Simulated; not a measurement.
Run report: SnH₂, geometry relaxation

System: SnH₂.
Method: RKS PBE0-D4/def2-TZVP.

Figures and captions count atoms from 1; the log counts them from 0 in places.

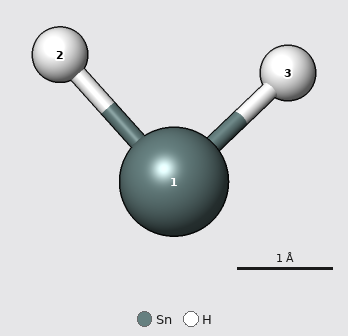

Fig. 1: The input geometry (ball-and-stick view, seen at a tilt; atoms are numbered from 1 in the order of the input). Sticks mark near contacts.

### Input file
```yaml
crystal:
  periodic: [false, false, false]
  atoms:
    - { symbol: Sn, position_ang: [0.00516, -0.00886, -0.87007] }
    - { symbol: H, position_ang: [1.23648, -0.01777, 0.44281] }
    - { symbol: H, position_ang: [-1.24164, 0.02663, 0.42726] }
basis:
  gaussian: { orbitals: def2-TZVP }
hamiltonian:
  xc: pbe0
  dispersion: d4
output:
  forces: true
relax:
  f_tol: 0.003
  max_steps: 120
```

Machine: 1 thread of Arm Neoverse N1, 98 GiB of memory available, shared host.

Run as:
```bash
dft run input.yaml --threads 1 --pin off --max-ram 2560MiB --backend cpu --events-out ev --progress --plain --runs-dir out
```

### The program's output
```
The last accepted step is kept in [file] (removed where the run ends without a failure and the disk answers)
Engine: dft, aarch64-unknown-linux-gnu
Functional definition: PBE0
  parameter a = 0.25
  parameter kappa = 0.804
  parameter beta = 0.06672455060314922
  exchange = (1 - a)*pbe_x(kappa = kappa, mu = beta*pi^2/3) + a*exact_x
  correlation = pbe_c(beta = beta)
549 factors; their error is unknown
mean field evaluation 1: about -5862.2456 eV, gradient 1.2e1 eV
mean field evaluation 2: about -5862.4897 eV, gradient 1.0e1 eV
mean field evaluation 4: about -5862.8177 eV, gradient 2.3e-1 eV
mean field evaluation 8: about -5862.8993 eV, gradient 1.5e-2 eV
mean field -5862.89933955 eV, -215.4575767127 hartree, gradient 8.1e-5 eV, S^2 0.000000; 0 other end points of the search recorded, 0 dependent functions left out
the calculation of the forces begins
reference -5862.89936876 eV, -215.4575777860 hartree; 12, 12 occupied and 50, 50 virtual orbitals, 549 factors
relax step   1: F+E_penalty+E_count = -5862.92283800 eV  Δ(F+E_penalty+E_count) = +0.000e0 eV  max|allowed force component| = 5.630e-1 eV/Å  Δτ_max = 0.0000 Å  (23 SCF iters, accepted)
these checks for a lower state are left out or cut short: starts, cluster_reference, orbital_swaps, neighbouring_geometries, increment
549 factors; their error is unknown
mean field evaluation 16: about -5862.8661 eV, gradient 2.1e-1 eV
mean field -5862.86613325 eV, -215.4563564034 hartree, gradient 4.9e-6 eV, S^2 0.000000; 0 other end points of the search recorded, 0 dependent functions left out
the calculation of the forces begins
reference -5862.86616256 eV, -215.4563574808 hartree; 12, 12 occupied and 50, 50 virtual orbitals, 549 factors
relax step   2: F+E_penalty+E_count = -5862.88948890 eV  Δ(F+E_penalty+E_count) = +3.335e-2 eV  max|allowed force component| = 6.257e-1 eV/Å  Δτ_max = 0.1224 Å  (28 SCF iters, rejected (line search))
these checks for a lower state are left out or cut short: starts, cluster_reference, orbital_swaps, neighbouring_geometries, increment
549 factors; their error is unknown
mean field -5862.91354204 eV, -215.4580986446 hartree, gradient 5.1e-6 eV, S^2 0.000000; 0 other end points of the search recorded, 0 dependent functions left out
the calculation of the forces begins
reference -5862.91357132 eV, -215.4580997205 hartree; 12, 12 occupied and 50, 50 virtual orbitals, 549 factors
relax step   3: F+E_penalty+E_count = -5862.93698741 eV  Δ(F+E_penalty+E_count) = -1.415e-2 eV  max|allowed force component| = 2.213e-2 eV/Å  Δτ_max = 0.0403 Å  (29 SCF iters, accepted)
these checks for a lower state are left out or cut short: starts, cluster_reference, orbital_swaps, neighbouring_geometries, increment
549 factors; their error is unknown
mean field evaluation 32: about -5862.9135 eV, gradient 2.1e-1 eV
mean field -5862.91356952 eV, -215.4580996544 hartree, gradient 5.2e-6 eV, S^2 0.000000; 0 other end points of the search recorded, 0 dependent functions left out
the calculation of the forces begins
reference -5862.91359880 eV, -215.4581007302 hartree; 12, 12 occupied and 50, 50 virtual orbitals, 549 factors
relax step   4: F+E_penalty+E_count = -5862.93701689 eV  Δ(F+E_penalty+E_count) = -2.948e-5 eV  max|allowed force component| = 8.885e-4 eV/Å  Δτ_max = 0.0018 Å  (30 SCF iters, accepted)
```

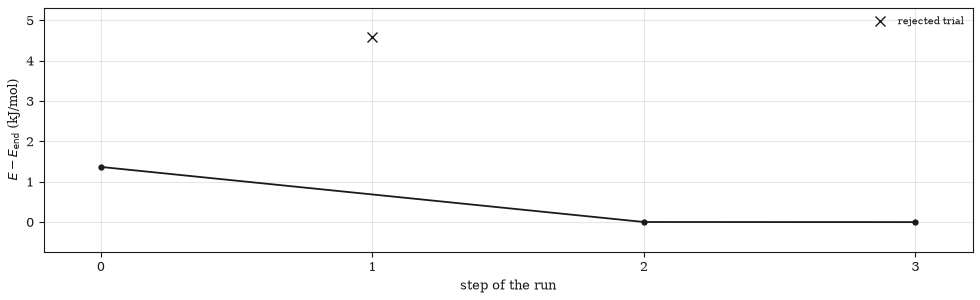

Fig. 2: Progress of the relaxation, step by step (the first geometry is step 0 here and step 1 in the log).

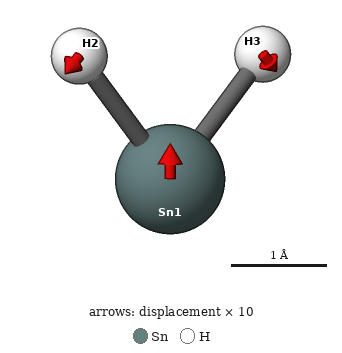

Fig. 3: The starting structure with the displacements as red arrows, magnified 10 times (ball-and-stick view, seen at a tilt). The two geometries are laid on each other by the best rigid fit. The atom that moves furthest after the best rigid fit is Sn1 (0.039 Å). By element the largest moves are Sn 0.039 Å, H 0.028 Å. Among the contacts that change: Sn1–H2 1.800 → 1.772 Å. Among the angles that change: H2–Sn1–H3 87.0° → 90.5°. Over 3 geometry steps the energy falls by 1.37 kJ/mol. The largest force component goes from 0.56 to 0.00089 eV/Å. The line search rejected the trial step at point 1 (counted from 0) and went back. (Atoms are counted from 1 in the order of the input.)

```
549 factors; their error is unknown
mean field -5862.91356952 eV, -215.4580996544 hartree, gradient 5.2e-6 eV, S^2 0.000000; 1 other end points of the search recorded, 0 dependent functions left out
the calculation of the forces begins
reference -5862.91359880 eV, -215.4581007302 hartree; 12, 12 occupied and 50, 50 virtual orbitals, 549 factors
Total energy: -5862.93704617 eV, -215.4589624052 hartree
Atom 0 at     0.005030    -0.008469    -0.831529 Å, force    -0.000004    -0.000009    -0.000888 eV/Å
Atom 1 at     1.256159    -0.018317     0.423607 Å, force    -0.000071     0.000006     0.000448 eV/Å
Atom 2 at    -1.261189     0.026787     0.407921 Å, force     0.000074     0.000003     0.000440 eV/Å
Dipole moment:     0.000908    -0.001527    -0.149947 e Å
```

### Trajectory as extended XYZ (Å, eV, eV/Å), 4 frames, from step=1 to step=4
```
3
Properties=species:S:1:pos:R:3:forces:R:3 step=1 energy=-5862.92284
Sn    0.0052   -0.0089   -0.8701   -0.0014   0.0057   0.5630
H     1.2365   -0.0178    0.4428   -0.1055  -0.0010  -0.2832
H    -1.2416    0.0266    0.4273    0.1069  -0.0047  -0.2798
3
Properties=species:S:1:pos:R:3:forces:R:3 step=2 energy=-5862.88949 accepted=F
Sn    0.0047   -0.0077   -0.7561    0.0012  -0.0063  -0.6257
H     1.3450   -0.0203    0.3864   -0.1276   0.0054   0.3132
H    -1.3497    0.0280    0.3697    0.1263   0.0009   0.3125
3
Properties=species:S:1:pos:R:3:forces:R:3 step=3 energy=-5862.93699
Sn    0.0050   -0.0085   -0.8297   -0.0001  -0.0002  -0.0221
H     1.2577   -0.0184    0.4227    0.0012   0.0001   0.0112
H    -1.2627    0.0268    0.4070   -0.0010   0.0001   0.0109
3
Properties=species:S:1:pos:R:3:forces:R:3 step=4 energy=-5862.93702
Sn    0.0050   -0.0085   -0.8315    0.0000   0.0000  -0.0009
H     1.2562   -0.0183    0.4236   -0.0001   0.0000   0.0004
H    -1.2612    0.0268    0.4079    0.0001   0.0000   0.0004
```

### Results in brief

- outcome: converged
- total energy: −5862.9370 eV
- mean-field energy: −5862.9136 eV
- largest force (length of the vector) at the end: 0.001 eV/Å
- wall time: 7.5 s
- peak memory: 0.1 GiB
